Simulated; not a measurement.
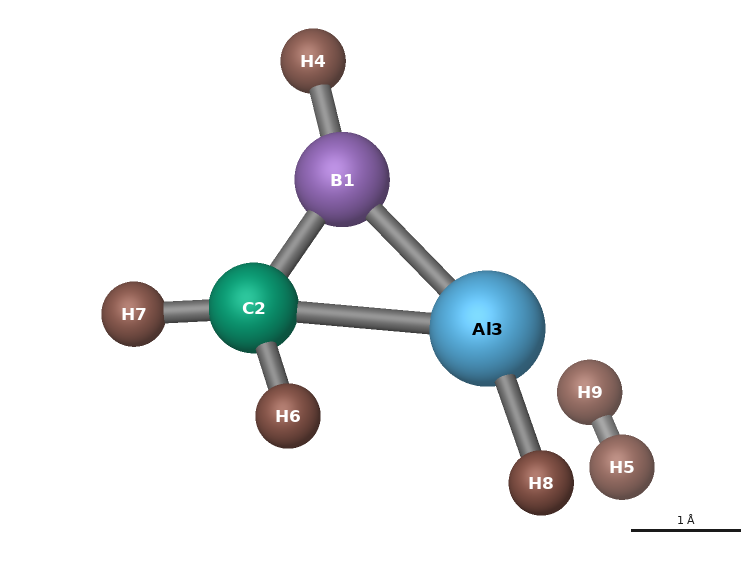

The computed structure is the end point of a PBE-D4/def2-SVP optimisation. No frequency run is at hand to confirm it as a minimum.

Give these bond angles: C2–B1–Al3, C2–B1–H4, Al3–B1–H4, B1–C2–Al3, B1–C2–H6, B1–C2–H7, Al3–C2–H6, Al3–C2–H7, B1–Al3–C2, B1–Al3–H8, C2–Al3–H8.

| angle | degrees |
| --- | --- |
| C2–B1–Al3 | 76.0 |
| C2–B1–H4 | 133.5 |
| Al3–B1–H4 | 150.2 |
| B1–C2–Al3 | 62.5 |
| B1–C2–H6 | 129.9 |
| B1–C2–H7 | 124.5 |
| Al3–C2–H6 | 67.6 |
| Al3–C2–H7 | 171.8 |
| B1–Al3–C2 | 41.5 |
| B1–Al3–H8 | 155.5 |
| C2–Al3–H8 | 114.1 |

The run behind this (9 atoms in its input) took 34 s of wall time on 2 threads of Arm Neoverse V1. The host was shared, and the program was a development build.
